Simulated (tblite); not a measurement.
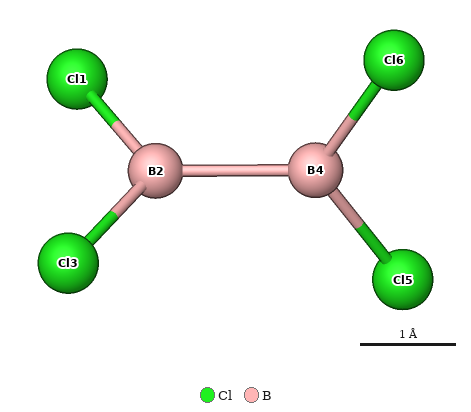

**Figure 1.** The structure (ball-and-stick view, seen on its broad side; atoms are numbered from 1 in the order of the input). Bond lengths as drawn: B–B 1.68 Å and B–Cl 1.74 Å.

## Energy and gradient calculation of B₂Cl₄ (charge +1)

B₂Cl₄ (13701-67-2), charge +1, multiplicity 2, computed with GFN1-xTB, U-SCC (tblite 0.8.0).

The geometry is that of the parent species in another charge or spin state. The geometry comes from this level: PBE0-D4/def2-TZVP.

## Input file (xtb_job.py)
```python
"""GFN1-xTB energy and gradient with ASE"""
import json
import numpy as np
from ase import Atoms
from ase.units import Bohr
from tblite.ase import TBLite
from ase.units import Debye

system = Atoms(["Cl", "B", "Cl", "B", "Cl", "Cl"], positions=Bohr * np.array([
    [-2.123372, -3.728316, -0.447260],
    [-0.364906, -1.280611, 0.871561],
    [0.636989, -1.490351, 3.998056],
    [0.364736, 1.280819, -0.871334],
    [3.146696, 1.345391, -2.626115],
    [-1.660143, 3.873069, -0.924889],
]))
start = system.get_positions()

system.calc = TBLite(
    method="GFN1-xTB",
    charge=1,
    multiplicity=2,
    accuracy=0.1,
    spin_polarization=1.0,
    verbosity=0,
)
print(f"Energy: {system.get_potential_energy():.6f} eV")
print(f"Dipole: {np.linalg.norm(system.get_dipole_moment()) / Debye:.4f} D")
print("Charges:", np.round(system.get_charges(), 4))
print("Forces (eV/angstrom):")
for a, F in zip(system, system.get_forces()):
    print(f"{a.symbol:<2} {F[0]:11.6f} {F[1]:11.6f} {F[2]:11.6f}")
json.dump(dict(energy=system.get_potential_energy(), forces=system.get_forces().tolist(), dipole=system.get_dipole_moment().tolist(), charges=system.get_charges().tolist(),
               symbols=system.get_chemical_symbols(), start=start.tolist(), final=system.positions.tolist()), open("results.json", "w"))
```

Run as:
```bash
python xtb_job.py
```

## What the program printed
```
Energy: -528.990214 eV
Dipole: 0.0003 D
Charges: [0.1052 0.2895 0.1052 0.2895 0.1052 0.1053]
Forces (eV/angstrom):
Cl    0.310090    0.661326   -0.107588
B    -0.390611   -1.372315    0.933591
Cl   -0.006789    0.404808   -0.617670
B     0.390749    1.372100   -0.933776
Cl   -0.427512   -0.387852    0.460133
Cl    0.124072   -0.678067    0.265310
```

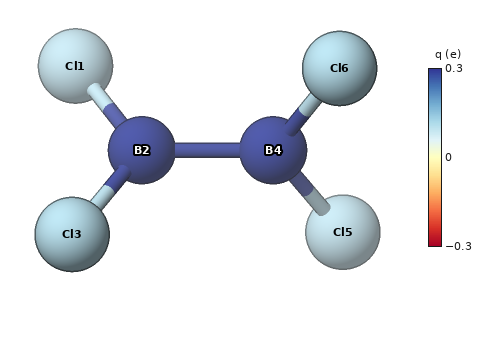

**Figure 2.** Mulliken charges, as the colour of each atom (ball-and-stick view, seen at a tilt; atoms are numbered from 1 in the order of the input). By element: Cl +0.11 and B +0.29 e.

## Results in brief

| quantity | value |
| --- | --- |
| outcome | converged |
| total energy | −19.440032 hartree |
| largest force | 1.705 eV/Å |
| hardware | 1 thread of Arm Neoverse V1, 24 GiB of memory available, shared host |
| peak memory | 0.072 GiB |

The tblite run behind this (6 atoms in its input) took 0.2 s of wall time on one thread of Arm Neoverse V1. The machine was shared, so the time is rough.
